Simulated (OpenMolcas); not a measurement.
# C7H8O (SMILES Cc1ccccc1O) at 3 levels

We compute a comparison of 3 runs (MP2/ANO-RCC-MB, MP2/ANO-RCC-VDZ, RI-MP2/ANO-RCC-VDZP) of C7H8O. 

Program for the calculation: OpenMolcas 26.06.

### 1 The molecule

C7H8O has 16 atoms, charge 0, and is taken as a singlet. SMILES: `Cc1ccccc1O`. The shape is that of a GFN2-xTB optimisation. This is one conformer, not always the lowest.

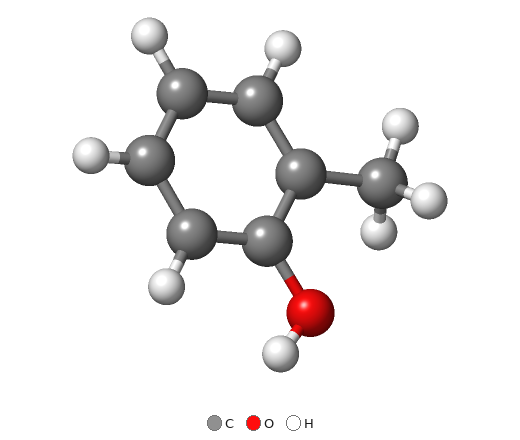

The structure, seen from a chosen angle (carbon grey, oxygen red, hydrogen white).

### 2 A single-point energy at MP2/ANO-RCC-MB (DKH2) (run 1)

job.input reads:

```
&GATEWAY
  Coord
  16
  bohr
  C      2.08238370    -3.53647126     0.73081378
  C      0.92005096    -1.04150366     0.08184404
  C      2.18873749     0.77172635    -1.31313289
  C      1.07682264     3.07029473    -1.89494177
  C     -1.34847077     3.58106880    -1.07370459
  C     -2.65304320     1.79626027     0.32463605
  C     -1.53511902    -0.50281833     0.90364814
  O     -2.76920466    -2.30255569     2.27798925
  H      2.15532713    -3.76941780     2.77406126
  H      3.98123720    -3.68390770    -0.03516780
  H      0.92823347    -5.06760296    -0.01708312
  H      4.08568237     0.37514843    -1.95649015
  H      2.10557064     4.45327189    -2.98531374
  H     -2.23535703     5.36531041    -1.51300922
  H     -4.55388091     2.18563834     0.97460735
  H     -4.42897002    -1.69444183     2.72122452
  Basis=ANO-RCC-MB
  Group=NoSym

&SEWARD

&SCF
  PrOrbitals=0

&MBPT2
  Frozen=8
```

Launch:

```bash
export MOLCAS_MEM=1860
pymolcas job.input > job.log
```

Output:

```text
--- Start Module: gateway ---
[...]
--- Stop Module: gateway /rc=_RC_ALL_IS_WELL_ ---
[...]
      Basis functions           48
[...]
--- Start Module: scf ---
[...]
       Convergence after  11 Iterations
[...]
::    Total SCF energy                               -344.3650696157
[...]
      Total spin, S                                     0.0000000000
[...]
      Total electronic charge=   58.000000
      Total            charge=   -0.000000
[...]
      Dipole Moment (debye):
      Origin of the operator (angstrom)=   -0.1639    0.0538    0.0466
                   X= -8.0404E-01               Y=  9.3489E-01               Z= -8.1348E-02           Total=  1.2358E+00
      Quadrupole Moment (debye*angstrom):
[...]
--- Stop Module: scf /rc=_RC_ALL_IS_WELL_ ---
--- Start Module: mbpt2 ---
[...]
WARNING!
Default frozen orbitals as non valence orbitals is overwritten by user input.
Default values:   8
[...]
       Reference weight ( Cref**2 )         =        0.84049
::    Total MBPT2 energy                             -344.7754192317
[...]
      Total MBPT2 calculations                           0.08      0.10
--- Stop Module: mbpt2 /rc=_RC_ALL_IS_WELL_ ---
[...]
```

Wall time 11 s (1 thread of Arm Neoverse V1, shared host); peak memory 0.41 GiB.

### 3 The energy at MP2/ANO-RCC-VDZ (DKH2) (run 2)

job.input reads:

```
* C7H8O MP2

&GATEWAY
 COORD
 16
 bohr
 C      2.08238370    -3.53647126     0.73081378
 C      0.92005096    -1.04150366     0.08184404
 C      2.18873749     0.77172635    -1.31313289
 C      1.07682264     3.07029473    -1.89494177
 C     -1.34847077     3.58106880    -1.07370459
 C     -2.65304320     1.79626027     0.32463605
 C     -1.53511902    -0.50281833     0.90364814
 O     -2.76920466    -2.30255569     2.27798925
 H      2.15532713    -3.76941780     2.77406126
 H      3.98123720    -3.68390770    -0.03516780
 H      0.92823347    -5.06760296    -0.01708312
 H      4.08568237     0.37514843    -1.95649015
 H      2.10557064     4.45327189    -2.98531374
 H     -2.23535703     5.36531041    -1.51300922
 H     -4.55388091     2.18563834     0.97460735
 H     -4.42897002    -1.69444183     2.72122452
 BASIS = ANO-RCC-VDZ
 GROUP = NoSym

&SEWARD

&SCF
 PRORBITALS = 0

&MBPT2
 FROZEN = 8
```

Launch:

```bash
export MOLCAS_MEM=1860
pymolcas job.input > job.log
```

Output:

```text
--- Start Module: gateway ---
[...]
--- Stop Module: gateway /rc=_RC_ALL_IS_WELL_ ---
[...]
      Basis functions           88
[...]
--- Start Module: scf ---
[...]
       Convergence after  12 Iterations
[...]
::    Total SCF energy                               -344.6921090953
[...]
      Total spin, S                                     0.0000000000
[...]
      Total electronic charge=   58.000000
      Total            charge=   -0.000000
[...]
      Dipole Moment (debye):
      Origin of the operator (angstrom)=   -0.1639    0.0538    0.0466
                   X= -7.2910E-01               Y=  1.1701E+00               Z= -2.2285E-01           Total=  1.3966E+00
      Quadrupole Moment (debye*angstrom):
[...]
--- Stop Module: scf /rc=_RC_ALL_IS_WELL_ ---
[...]
--- Start Module: mbpt2 ---
[...]
WARNING!
Default frozen orbitals as non valence orbitals is overwritten by user input.
Default values:   8
[...]
       Reference weight ( Cref**2 )         =        0.77022
::    Total MBPT2 energy                             -345.4275985409
[...]
      Total MBPT2 calculations                           0.39      0.45
--- Stop Module: mbpt2 /rc=_RC_ALL_IS_WELL_ ---
[...]
```

It took 17 s on 1 thread of Arm Neoverse V1, shared host; peak memory 0.53 GiB.

### 4 The energy at RI-MP2/ANO-RCC-VDZP (DKH2, RICD fitting) (run 3)

Changes to job.input since step 3:

```diff
@@ -1,5 +1,3 @@
-* C7H8O MP2
-
-&GATEWAY
- COORD
+&gateway
+ coord
  16
@@ -22,11 +20,12 @@
  H     -4.42897002    -1.69444183     2.72122452
- BASIS = ANO-RCC-VDZ
- GROUP = NoSym
+ basis=ANO-RCC-VDZP
+ group=NoSym
+ ricd
 
-&SEWARD
+&seward
 
-&SCF
- PRORBITALS = 0
+&scf
+ prorbitals=0
 
-&MBPT2
- FROZEN = 8
+&mbpt2
+ frozen=8
```

Launch:

```bash
export MOLCAS_MEM=1860
pymolcas job.input > job.log
```

Output:

```text
--- Start Module: gateway ---
[...]
--- Stop Module: gateway /rc=_RC_ALL_IS_WELL_ ---
[...]
      Basis functions          152
[...]
--- Start Module: scf ---
[...]
       Convergence after  12 Iterations
[...]
::    Total SCF energy                               -344.8667406231
[...]
      Total spin, S                                     0.0000000000
[...]
      Total electronic charge=   58.000000
      Total            charge=   -0.000000
[...]
      Dipole Moment (debye):
      Origin of the operator (angstrom)=   -0.1639    0.0538    0.0466
                   X= -7.8555E-01               Y=  7.3681E-01               Z=  2.6851E-03           Total=  1.0770E+00
      Quadrupole Moment (debye*angstrom):
[...]
--- Stop Module: scf /rc=_RC_ALL_IS_WELL_ ---
[...]
--- Start Module: mbpt2 ---
[...]
WARNING!
Default frozen orbitals as non valence orbitals is overwritten by user input.
Default values:   8
[...]
       Reference weight ( Cref**2 )         =        0.71046
::    Total MBPT2 energy                             -346.0147348393
[...]
--- Stop Module: mbpt2 /rc=_RC_ALL_IS_WELL_ ---
[...]
```

Run time: 20 s. Hardware: 1 thread of Arm Neoverse V1, shared host; peak memory 0.12 GiB.

### 5 All runs side by side

```
run                                     level  integral approximation  energy (Eh)  dipole moment (D) of the reference  HOMO energy (eV)  LUMO energy (eV)  wall time
  1                     MP2/ANO-RCC-MB (DKH2)                    none  -344.775419                                1.24             -9.96              3.60       11 s
  2                    MP2/ANO-RCC-VDZ (DKH2)                    none  -345.427599                                1.40             -8.72              2.40       17 s
  3  RI-MP2/ANO-RCC-VDZP (DKH2, RICD fitting)                    RICD  -346.014735                                1.08             -8.37              2.34       20 s
```

### 6 Summary of results

| quantity | value |
| --- | --- |
| run 3: total energy | -346.01473 Eh |
| run 3: dipole moment (mean-field density) | 1.08 D |
| run 3: HOMO energy (Hartree–Fock orbitals) | -8.37 eV |
| run 3: LUMO energy (Hartree–Fock orbitals) | 2.34 eV |
| run 3: HOMO–LUMO gap (Hartree–Fock orbitals) | 10.71 eV |
| run 3: correlation energy (8 core orbitals frozen) | -1148.0 mEh |

**Reading.** In run 1 the basis is minimal, so the values are rough. All runs together took 48 s, the longest 20 s.
